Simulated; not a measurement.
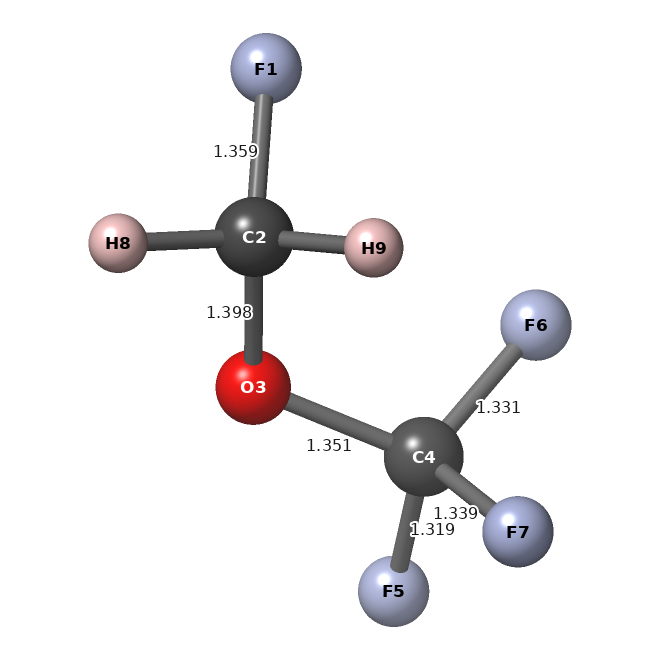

Bond lengths are marked in Å; every bond is drawn as one stick. The computed structure is the end point of a PBE0-D4/def2-TZVP optimisation. No frequency run is at hand to confirm it as a minimum.

Assign a bond order to each marked bond.

Answer. F1–C2 single; C2–O3 single; O3–C4 single; C4–F5 single; C4–F6 single; C4–F7 single.

Give the structure as SMILES.

Answer. FCOC(F)(F)F

Run time: the PBE0-D4/def2-TZVP relaxation behind this took 52 s on one NVIDIA H100 GPU, with 2 threads of AMD EPYC 7R13. Shared host and GPU; development build.
